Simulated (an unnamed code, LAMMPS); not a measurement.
liquid mixture of formic acid and H2O at 300 K: intrinsic-atomic-orbital charge (valence less population).

Computed with the unnamed code: Kohn-Sham DFT, RPBE+D3(BJ), PAW (set soft_2), plane waves. Run with cutoff 420 eV, 1×1×1 k-mesh, Fermi-Dirac occupations, smearing width 0.025 eV, threads 4, outputs asked (dos, eigenvalues, forces, populations, stress), repeats 1×1×1. One k-point samples the zone, so gaps and level spacings can miss the band edges.

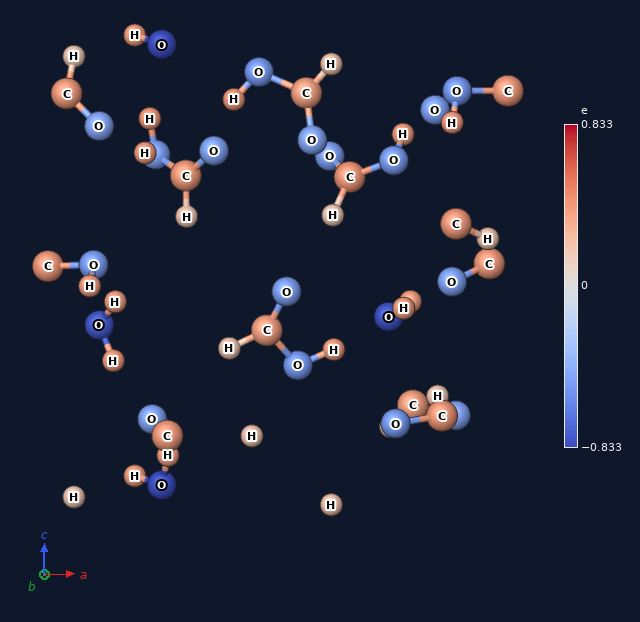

Atoms coloured by intrinsic-atomic-orbital charge (valence less population). Drawn is a slice 4 Å thick, seen along the normal of the ac plane. Bonds to atoms that aren't drawn are left out.

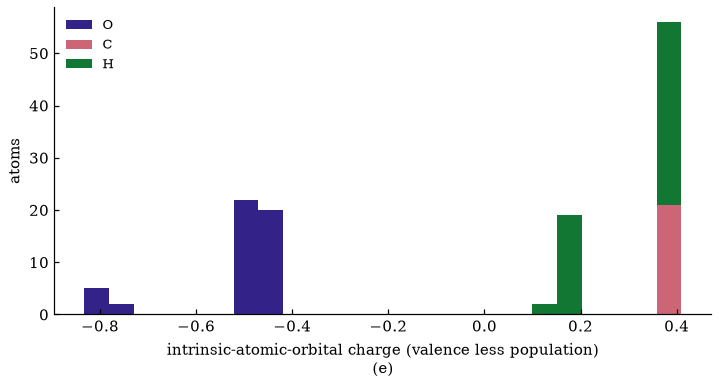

Intrinsic-atomic-orbital charge (valence less population) as a stacked histogram.

Question: What are the main numbers here, and why do they look so?

Electrons move towards the most electronegative element, O, which turns negative. Of the intrinsic-atomic-orbital charge (valence less population) by atom, the largest in size is -0.833 e, on O112; means by element: O -0.518, C 0.393, H 0.306.

Measured cost of this study's runs, whether or not they are used above (H8C3O7, 126 atoms), on shared hosts:

| program | run | level | k-mesh | cutoff | hardware | runs | wall time |
| --- | --- | --- | --- | --- | --- | --- | --- |
| unnamed code | SCF and DOS | RPBE+D3(BJ) | 1×1×1 | 420 eV | 4 threads of Arm Neoverse V2 | 2 | 18 to 19 s each |
| unnamed code | relaxation of atoms | RPBE+D3(BJ) | 1×1×1 | 420 eV | 4 threads of Arm Neoverse V2 | 1 | 6 min |
| unnamed code | SCF and DOS | RPBE+D3(BJ), spin-polarised | 1×1×1 | 420 eV | 4 threads of Arm Neoverse V2 | 1 | 22 s |

[Hosts, paths, dates, database ids (printed as entryN), source tags and the programs' standing remarks are cut or masked in the printed files.]
